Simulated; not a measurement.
```xyz
7
charge 0, multiplicity 1
C    -0.0922    0.9462    0.2740
C     0.0782   -0.3153   -0.0191
Si    0.3186   -1.9226   -0.4042
Cl   -1.0563   -3.3616   -0.0073
H    -0.5522    1.6461   -0.4240
H     0.2174    1.3654    1.2317
H     1.5211   -2.4555   -1.0537
```

Describe the molecule in this file.

The molecule is C₂H₃ClSi. This geometry has Cs symmetry. Coordination: 1 C trigonal planar; 1 C linear; 1 Si trigonal planar.

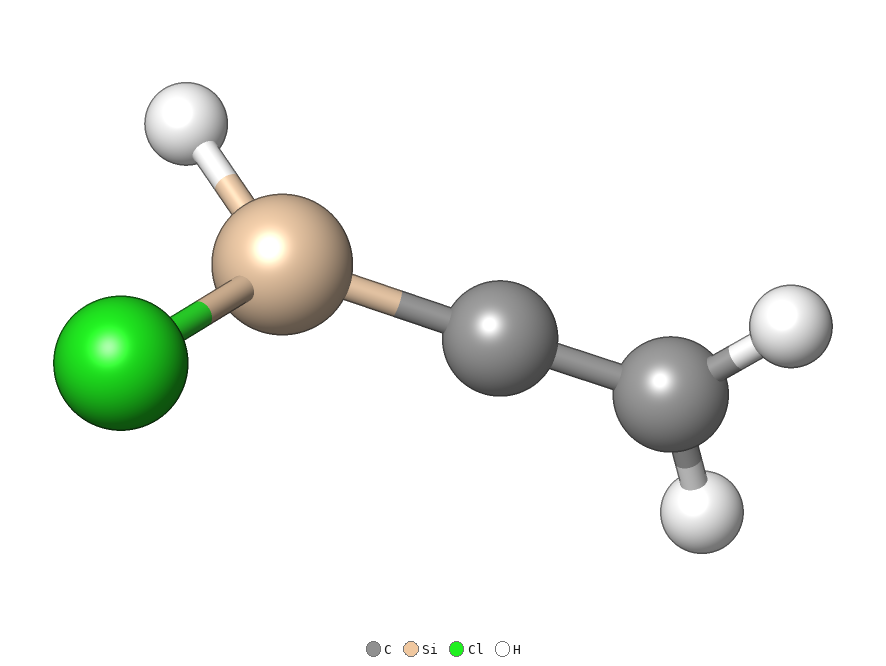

The picture comes from a calculation with the program.

Run time: the wB97M-V/def2-TZVPP run behind this (7 atoms in its input) took 6.5 s of wall time on 2 threads of Arm Neoverse V2. The host was shared with other jobs. The program was a development build.
